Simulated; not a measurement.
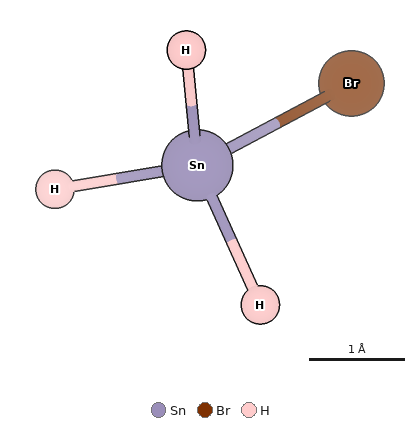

Fig. 1: The input geometry (ball-and-stick view, seen at a tilt). Sticks mark near contacts. Bond lengths as drawn: Br–Sn 2.52 Å and H–Sn 1.72 Å.

**Geometry relaxation, with input and output: SnH3Br**

- system: SnH3Br
- method: RKS wB97X-V/def2-SVP

The program's output
```
The last accepted step is kept in [file] (removed where the run ends without a failure and the disk answers)
Engine: dft, aarch64-unknown-linux-gnu
Functional definition: wB97X-V
  parameter omega = 0.3/bohr
  parameter cx = 0.167
  parameter cx1 = 0.603
  parameter cx2 = 1.194
  parameter css0 = 0.556
  parameter css1 = -0.257
  parameter cos0 = 1.219
  parameter cos1 = -1.850
  parameter b = 6.0
  parameter c = 0.01
  exchange = spin_sum(e_x_unif_sr(omega)*poly(b97_u_x, 1 - cx, cx1, cx2)) + cx*exact_x_sr(omega) + exact_x_lr(omega)
  correlation = spin_sum(e_c_pw_same_spin*poly(b97_u_same, css0, css1))
      + integral(e_c_pw_opposite_spin*poly(b97_u_opposite, cos0, cos1)) + vv10(b, c)
862 factors; integrals over basis functions are off by at most 3.0e-4 eV
236 factors; integrals over basis functions are off by at most 5.2e-7 eV
mean field evaluation 1: about -75911.0836 eV, gradient 1.3e1 eV
mean field evaluation 2: about -75911.5085 eV, gradient 8.0e0 eV
mean field evaluation 4: about -75911.6686 eV, gradient 4.1e-1 eV
mean field evaluation 8: about -75911.6754 eV, gradient 4.5e-3 eV
mean field -75911.67535667 eV, -2789.7026145758 hartree, gradient 3.2e-5 eV, S^2 0.000000; 0 other end points of the search recorded, 0 dependent functions left out
the calculation of the forces begins
reference -75911.67535499 eV, -2789.7026145141 hartree; 30, 30 occupied and 43, 43 virtual orbitals, 862 factors
relax step   1: F+E_penalty+E_count = -75911.67535667 eV  Δ(F+E_penalty+E_count) = +0.000e0 eV  max|allowed force component| = 3.866e-1 eV/Å  Δτ_max = 0.0000 Å  (24 SCF iters, accepted)
these checks for a lower state are left out or cut short: starts, cluster_reference, orbital_swaps, neighbouring_geometries, increment
862 factors; integrals over basis functions are off by at most 3.0e-4 eV
236 factors; integrals over basis functions are off by at most 5.2e-7 eV
mean field evaluation 16: about -75911.6740 eV, gradient 1.7e-2 eV
mean field -75911.68059693 eV, -2789.7028071521 hartree, gradient 4.6e-5 eV, S^2 0.000000; 0 other end points of the search recorded, 0 dependent functions left out
the calculation of the forces begins
reference -75911.68059526 eV, -2789.7028070906 hartree; 30, 30 occupied and 43, 43 virtual orbitals, 862 factors
relax step   2: F+E_penalty+E_count = -75911.68059693 eV  Δ(F+E_penalty+E_count) = -5.240e-3 eV  max|allowed force component| = 3.840e-1 eV/Å  Δτ_max = 0.0630 Å  (25 SCF iters, accepted)
these checks for a lower state are left out or cut short: starts, cluster_reference, orbital_swaps, neighbouring_geometries, increment
862 factors; integrals over basis functions are off by at most 3.0e-4 eV
236 factors; integrals over basis functions are off by at most 5.2e-7 eV
mean field -75911.69144864 eV, -2789.7032059451 hartree, gradient 4.3e-5 eV, S^2 0.000000; 0 other end points of the search recorded, 0 dependent functions left out
the calculation of the forces begins
reference -75911.69144697 eV, -2789.7032058835 hartree; 30, 30 occupied and 43, 43 virtual orbitals, 862 factors
relax step   3: F+E_penalty+E_count = -75911.69144864 eV  Δ(F+E_penalty+E_count) = -1.085e-2 eV  max|allowed force component| = 2.208e-2 eV/Å  Δτ_max = 0.0346 Å  (26 SCF iters, accepted)
these checks for a lower state are left out or cut short: starts, cluster_reference, orbital_swaps, neighbouring_geometries, increment
862 factors; integrals over basis functions are off by at most 3.0e-4 eV
236 factors; integrals over basis functions are off by at most 5.2e-7 eV
mean field -75911.69145131 eV, -2789.7032060432 hartree, gradient 1.9e-5 eV, S^2 0.000000; 0 other end points of the search recorded, 0 dependent functions left out
the calculation of the forces begins
reference -75911.69144964 eV, -2789.7032059816 hartree; 30, 30 occupied and 43, 43 virtual orbitals, 862 factors
relax step   4: F+E_penalty+E_count = -75911.69145131 eV  Δ(F+E_penalty+E_count) = -2.670e-6 eV  max|allowed force component| = 1.790e-2 eV/Å  Δτ_max = 0.0052 Å  (22 SCF iters, accepted)
these checks for a lower state are left out or cut short: starts, cluster_reference, orbital_swaps, neighbouring_geometries, increment
862 factors; integrals over basis functions are off by at most 3.0e-4 eV
236 factors; integrals over basis functions are off by at most 5.2e-7 eV
mean field evaluation 32: about -75911.6915 eV, gradient 1.0e-1 eV
mean field -75911.69150548 eV, -2789.7032080339 hartree, gradient 4.2e-5 eV, S^2 0.000000; 0 other end points of the search recorded, 0 dependent functions left out
the calculation of the forces begins
reference -75911.69150381 eV, -2789.7032079723 hartree; 30, 30 occupied and 43, 43 virtual orbitals, 862 factors
relax step   5: F+E_penalty+E_count = -75911.69150548 eV  Δ(F+E_penalty+E_count) = -5.417e-5 eV  max|allowed force component| = 2.780e-3 eV/Å  Δτ_max = 0.0026 Å  (21 SCF iters, accepted)
```

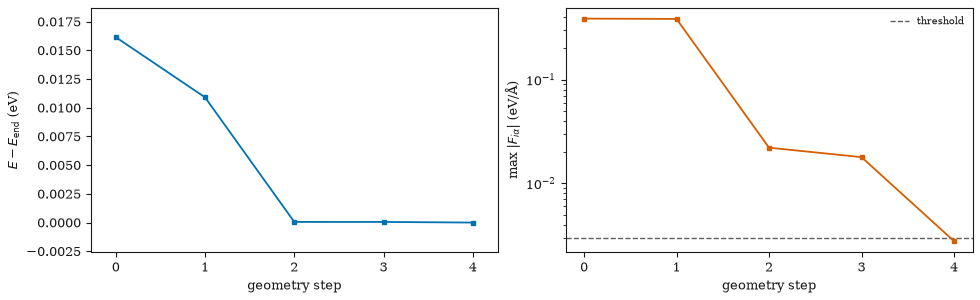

Fig. 2: Progress of the relaxation, step by step (the first geometry is step 0 here and step 1 in the log).

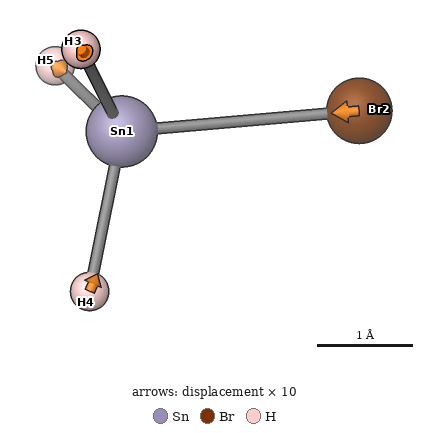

Fig. 3: The starting structure with the displacements as orange arrows, magnified 10 times (ball-and-stick view, seen at a tilt). The two geometries are laid on each other by the best rigid fit. The energy falls by 0.016 eV in 4 geometry steps. Largest force component: 0.39 eV/Å at the start, 0.0028 eV/Å at the end. The atom that moves furthest after the best rigid fit is Br2 (0.031 Å). By element the largest moves are Br 0.031 Å, H 0.022 Å, Sn 0.001 Å. Among the contacts that change: Sn1–Br2 2.523 → 2.493 Å, Sn1–H3 1.723 → 1.701 Å. (Atoms are counted from 1 in the order of the input.)

```
862 factors; integrals over basis functions are off by at most 3.0e-4 eV
236 factors; integrals over basis functions are off by at most 5.2e-7 eV
mean field -75911.69150548 eV, -2789.7032080339 hartree, gradient 4.2e-5 eV, S^2 0.000000; 1 other end points of the search recorded, 0 dependent functions left out
the calculation of the forces begins
reference -75911.69150381 eV, -2789.7032079723 hartree; 30, 30 occupied and 43, 43 virtual orbitals, 862 factors
Total energy: -75911.69150381 eV, -2789.7032079723 hartree
Atom 0 at    -0.001163     0.001937    -0.208942 Å, force    -0.000007     0.000019    -0.002780 eV/Å
Atom 1 at     0.012632    -0.021170     2.283507 Å, force     0.000006    -0.000012     0.001346 eV/Å
Atom 2 at     1.627651     0.011243    -0.700459 Å, force    -0.000400    -0.000005     0.000480 eV/Å
Atom 3 at    -0.823673     1.416851    -0.673933 Å, force     0.000201    -0.000347     0.000474 eV/Å
Atom 4 at    -0.815448    -1.408861    -0.700176 Å, force     0.000201     0.000344     0.000481 eV/Å
Dipole moment:    -0.002893     0.004838    -0.521844 e Å
```

Trajectory as extended XYZ (Å, eV, eV/Å), 5 frames, from step=1 to step=5
```
5
Properties=species:S:1:pos:R:3:forces:R:3 step=1 energy=-75911.67536
Sn   -0.0011    0.0019   -0.2082    0.0003  -0.0007   0.0738
Br    0.0128   -0.0215    2.3145   -0.0021   0.0036  -0.3866
H     1.6466    0.0114   -0.7111   -0.2905  -0.0018   0.1059
H    -0.8333    1.4333   -0.6843    0.1470  -0.2526   0.1011
H    -0.8249   -1.4252   -0.7109    0.1454   0.2514   0.1058
5
Properties=species:S:1:pos:R:3:forces:R:3 step=2 energy=-75911.68060
Sn   -0.0012    0.0020   -0.2152   -0.0004   0.0008  -0.0871
Br    0.0125   -0.0209    2.2515    0.0021  -0.0036   0.3840
H     1.6174    0.0111   -0.6876    0.2117   0.0015  -0.1002
H    -0.8184    1.4079   -0.6613   -0.1072   0.1842  -0.0967
H    -0.8103   -1.4001   -0.6874   -0.1061  -0.1829  -0.1001
5
Properties=species:S:1:pos:R:3:forces:R:3 step=3 energy=-75911.69145
Sn   -0.0012    0.0019   -0.2079    0.0001  -0.0001   0.0147
Br    0.0126   -0.0212    2.2861   -0.0001   0.0002  -0.0221
H     1.6261    0.0112   -0.7016    0.0139   0.0000   0.0024
H    -0.8229    1.4155   -0.6751   -0.0070   0.0120   0.0026
H    -0.8147   -1.4075   -0.7014   -0.0069  -0.0121   0.0024
5
Properties=species:S:1:pos:R:3:forces:R:3 step=4 energy=-75911.69145
Sn   -0.0012    0.0020   -0.2107    0.0000   0.0001  -0.0068
Br    0.0126   -0.0211    2.2809    0.0001  -0.0002   0.0179
H     1.6292    0.0112   -0.6990   -0.0124   0.0000  -0.0036
H    -0.8245    1.4182   -0.6725    0.0062  -0.0106  -0.0038
H    -0.8162   -1.4102   -0.6987    0.0061   0.0107  -0.0036
5
Properties=species:S:1:pos:R:3:forces:R:3 step=5 energy=-75911.69150
Sn   -0.0012    0.0019   -0.2089    0.0000   0.0000  -0.0028
Br    0.0126   -0.0212    2.2835    0.0000   0.0000   0.0013
H     1.6277    0.0112   -0.7005   -0.0004   0.0000   0.0005
H    -0.8237    1.4169   -0.6739    0.0002  -0.0003   0.0005
H    -0.8154   -1.4089   -0.7002    0.0002   0.0003   0.0005
```

This output came from the following input.

Input
```yaml
crystal:
  periodic: [false, false, false]
  atoms:
    - { symbol: Sn, position_ang: [-0.001135, 0.001937, -0.208213] }
    - { symbol: Br, position_ang: [0.012801, -0.02146, 2.314525] }
    - { symbol: H, position_ang: [1.646553, 0.011384, -0.711144] }
    - { symbol: H, position_ang: [-0.83328, 1.433297, -0.684313] }
    - { symbol: H, position_ang: [-0.82494, -1.425158, -0.710857] }
basis:
  gaussian: { orbitals: def2-SVP }
hamiltonian:
  xc: { name: wB97X-V }
output:
  forces: true
relax:
  f_tol: 0.003
  max_steps: 120
```

Launch command:
```bash
dft run input.yaml --threads 1 --pin off --max-ram 2560MiB --backend cpu --events-out ev --progress --plain --runs-dir out
```

Summary

```csv
quantity,value
outcome,converged
total energy,−75911.6915 eV
mean-field energy,−75911.6915 eV
largest force (length of the vector) at the end,0.003 eV/Å
hardware,"1 thread of Arm Neoverse V1, 24 GiB of memory available, shared host"
wall time,52 s
peak memory,0.22 GiB
```
